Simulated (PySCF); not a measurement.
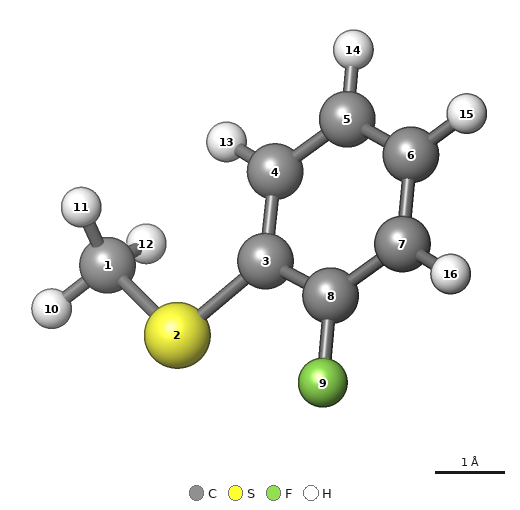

This is the input geometry for a relaxation of C7H7FS. The picture is a ball-and-stick view, seen from a free direction.

The start comes from GFN2-xTB.

The calculation used PBE0-D3(BJ)/def2-SVP geometry optimisation, gas phase in PySCF 2.14.0, density-fitted response routines.

```xyz
16

C     2.9382   -0.1498    0.2127
S     1.7463   -1.2579   -0.5905
C     0.1948   -0.4831   -0.2733
C     0.0158    0.6856    0.4561
C    -1.2530    1.2078    0.6437
C    -2.3641    0.5816    0.1084
C    -2.2067   -0.5850   -0.6231
C    -0.9406   -1.0996   -0.8012
F    -0.7933   -2.2372   -1.5113
H     3.9120   -0.5909    0.0230
H     2.8906    0.8388   -0.2341
H     2.7547   -0.1110    1.2825
H     0.8633    1.1964    0.8832
H    -1.3670    2.1165    1.2151
H    -3.3491    0.9961    0.2549
H    -3.0493   -1.0994   -1.0574
```

> Where does the relaxation end?

The atom that moves furthest after the best rigid fit is C1 (0.029 Å). Largest moves by element: C 0.029 Å, H 0.027 Å, F 0.025 Å, S 0.020 Å. Some distances before and after: C1–S2 1.815 → 1.798 Å, C8–F9 1.349 → 1.333 Å, C1–H10 1.086 → 1.098 Å, C4–H13 1.078 → 1.090 Å. The energy falls by 0.049 eV in 4 geometry steps. The largest force component goes from 0.77 to 0.021 eV/Å.

Step by step:

| step | E − E(0), eV | largest force component, eV/Å |
| --- | --- | --- |
| 0 | 0.0000 | 0.7744 |
| 1 | -0.0470 | 0.1510 |
| 2 | -0.0483 | 0.0676 |
| 3 | -0.0484 | 0.0471 |
| 4 | -0.0486 | 0.0211 |

Final geometry:

```xyz
16

C     2.9160   -0.1670    0.2043
S     1.7489   -1.2665   -0.6086
C     0.2086   -0.4811   -0.2799
C     0.0217    0.6952    0.4541
C    -1.2563    1.2216    0.6476
C    -2.3713    0.5839    0.1118
C    -2.2049   -0.5910   -0.6228
C    -0.9325   -1.1028   -0.8070
F    -0.7713   -2.2264   -1.5061
H     3.9066   -0.6053    0.0226
H     2.8950    0.8446   -0.2272
H     2.7473   -0.1185    1.2901
H     0.8807    1.2116    0.8830
H    -1.3739    2.1412    1.2247
H    -3.3717    0.9940    0.2621
H    -3.0506   -1.1246   -1.0602
```

Time and hardware: the PBE0-D3(BJ)/def2-SVP geometry optimisation behind this (16 atoms in its input) took 44 s of wall time on one thread (processor not recorded).
